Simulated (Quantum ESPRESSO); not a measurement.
# Band gap under strain: 2H-WSe₂ monolayer

Runs of 2H-WSe₂ monolayer, by PBE in Quantum ESPRESSO; each point is a run of its own. Spin–orbit coupling is left out.

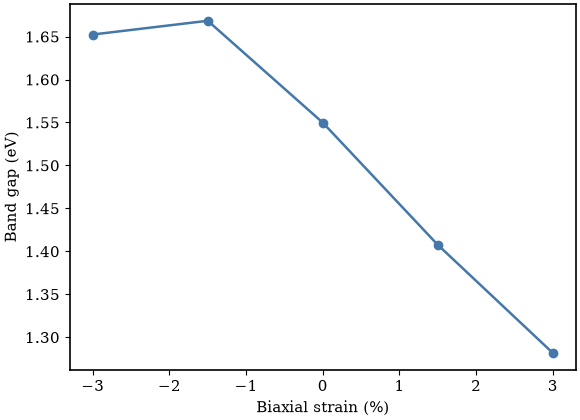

The gap is 1.55 eV in the starting cell, from which the strain counts, 1.65 eV at −3 % and 1.28 eV at +3 %. It is widest at -1.5 %. The gaps are taken between the mesh's k-points, so a finer mesh can make them a little smaller.

Unless a measurement is named, the values are calculated.

Cost of the run (Quantum ESPRESSO, whole script of 5 runs, PBE, WSe2, k-mesh 12×12×1, cutoff 40 Ry): 7.2 min of wall time on 2 MPI ranks of Arm Neoverse N1, shared host.

[This study's Quantum ESPRESSO runs used version 7.5.]
